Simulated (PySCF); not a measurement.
# NMR shielding calculation of C3H10OSi

The run: NMR shielding calculation of C3H10OSi (trimethylsilanol), SMILES C[Si](C)(C)O. Method and program: GIAO WP04/pcSseg-1 NMR shielding, non-relativistic, gas phase (PySCF 2.14.0).

The geometry comes from this level: PBE0-D3(BJ)/def2-SVP. Figures and captions count atoms from 1; the log counts them from 0 in places.

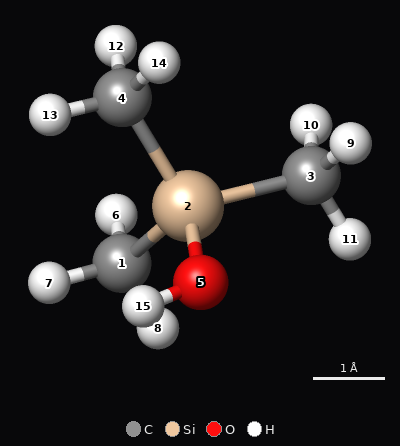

Figure 1. The input geometry (ball-and-stick view, seen at a tilt; atoms are numbered from 1 in the order of the input). Bond lengths as drawn: C–H 1.10 Å, C–Si 1.87 to 1.88 Å, H–O 0.96 Å and O–Si 1.68 Å.

The input
```
{"job": {"kind": "nmr", "xc": "WP04", "basis": "pcSseg-1", "pop": false}, "charge": 0, "multiplicity": 1}
C     -0.875229     0.734302    -1.361384
Si    -0.165656     0.071178     0.246425
C     -0.357753    -1.783662     0.343215
C      1.642293     0.564532     0.378119
O     -1.032439     0.667230     1.556339
H     -0.345516     0.308491    -2.229385
H     -0.784040     1.830771    -1.426931
H     -1.941876     0.478301    -1.458845
H      0.039332    -2.170715     1.294242
H      0.184158    -2.278111    -0.478638
H     -1.418638    -2.069725     0.274315
H      2.224794     0.148596    -0.460150
H      1.768139     1.659672     0.353620
H      2.085795     0.195529     1.315947
H     -1.048522     1.622667     1.655624
```

The first line tells a small driver script what to run in PySCF; the rest is the geometry in Å.

Launch command:
```bash
OMP_NUM_THREADS=1 python <driver script> task.json out
```

Log
```
coarse grid: 12168 points
cycle   1  E = -492.7472993300  dE =  2.093e-01  |g| = 1.247e+00  |ddm| = 3.371e+00
cycle   2  E = -492.3177380188  dE =  4.296e-01  |g| = 1.887e+00  |ddm| = 2.665e+00
cycle   3  E = -493.0390442240  dE = -7.213e-01  |g| = 2.800e-01  |ddm| = 2.081e+00
cycle   4  E = -493.0543555337  dE = -1.531e-02  |g| = 7.468e-02  |ddm| = 2.536e-01
cycle   5  E = -493.0556817174  dE = -1.326e-03  |g| = 5.974e-03  |ddm| = 5.376e-02
cycle   6  E = -493.0556860717  dE = -4.354e-06  |g| = 1.407e-03  |ddm| = 5.321e-03
final grid: 110480 points
cycle   7  E = -493.1095281251  dE = -3.540e-05  |g| = 8.821e-03  |ddm| = 2.358e-02
cycle   8  E = -493.1095113397  dE =  1.679e-05  |g| = 1.235e-02  |ddm| = 1.590e-02
cycle   9  E = -493.1095464949  dE = -3.516e-05  |g| = 1.534e-03  |ddm| = 9.518e-03
cycle  10  E = -493.1095469096  dE = -4.147e-07  |g| = 2.038e-04  |ddm| = 1.241e-03
cycle  11  E = -493.1095469162  dE = -6.656e-09  |g| = 5.262e-05  |ddm| = 1.677e-04
cycle  12  E = -493.1095469167  dE = -5.000e-10  |g| = 1.155e-05  |ddm| = 6.401e-05
```

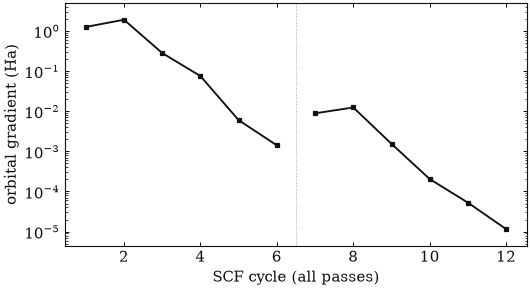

Figure 2. Convergence of the self-consistent field: orbital gradient against the SCF cycle. The dotted line marks the change from a coarse to the final integration grid. The first 6 cycles use a coarse grid, the final grid takes over at cycle 7, and the field converges after 12 cycles in all.

```
converged SCF energy = -493.1095469167

GIAO shielding tensors (ppm)
atom      isotropic    diamagn.    paramagn.     s11        s22        s33       span
  0 C      170.720     257.336     -86.616    164.236    169.888    178.036     13.800
  1 Si     326.852     883.056    -556.204    312.826    320.045    347.685     34.860
  2 C      172.998     256.211     -83.213    166.921    173.392    178.683     11.762
  3 C      170.652     257.341     -86.689    164.188    169.839    177.929     13.741
  4 O      285.868     391.626    -105.758    273.474    275.058    309.071     35.597
  5 H       31.678      32.652      -0.975     28.202     29.398     37.433      9.232
  6 H       31.570      31.974      -0.404     28.015     29.367     37.329      9.315
  7 H       31.339      31.457      -0.118     27.622     29.051     37.345      9.723
  8 H       31.267      30.968       0.298     27.475     28.917     37.407      9.932
  9 H       31.808      32.208      -0.401     28.244     29.540     37.639      9.395
 10 H       31.270      30.982       0.288     27.467     28.942     37.402      9.936
 11 H       31.681      32.656      -0.975     28.208     29.406     37.428      9.220
 12 H       31.563      31.948      -0.385     28.015     29.353     37.320      9.305
 13 H       31.335      31.460      -0.125     27.607     29.064     37.333      9.727
 14 H       31.077      32.264      -1.187     23.411     26.224     43.595     20.184
```

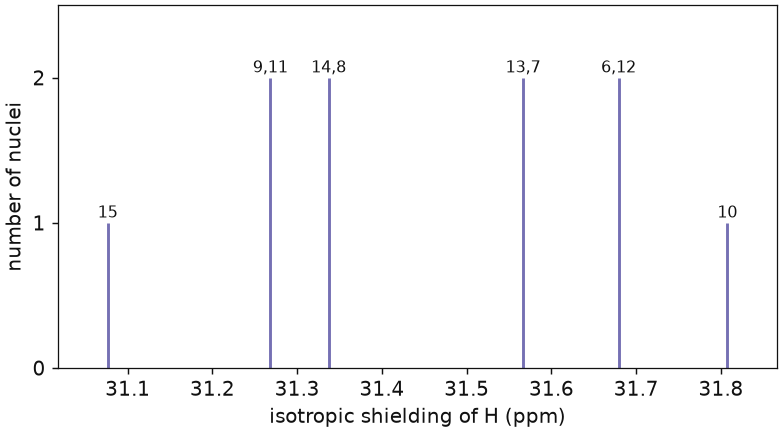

Figure 3. Isotropic shieldings of the hydrogen nuclei in this fixed geometry, labelled by atom number; shielding grows to the right, so chemical shift grows to the left. The least shielded is H15 (31.1 ppm), the most shielded H10 (31.8 ppm).

Results in brief

| quantity | value |
| --- | --- |
| outcome | converged |
| total energy | −493.109547 hartree |
| HOMO | −9.14 eV |
| LUMO | −0.59 eV |
| dipole moment | 1.48 D |
| isotropic shielding, C | 170.7 to 173.0 ppm |
| isotropic shielding, Si | 326.9 ppm |
| isotropic shielding, O | 285.9 ppm |
| isotropic shielding, H | 31.1 to 31.8 ppm |
| hardware | 1 CPU thread, shared host |
| wall time | 11 s |
| peak memory | 0.74 GiB |

Hardware used: one thread of Arm Neoverse V1. The machine was shared with other jobs.
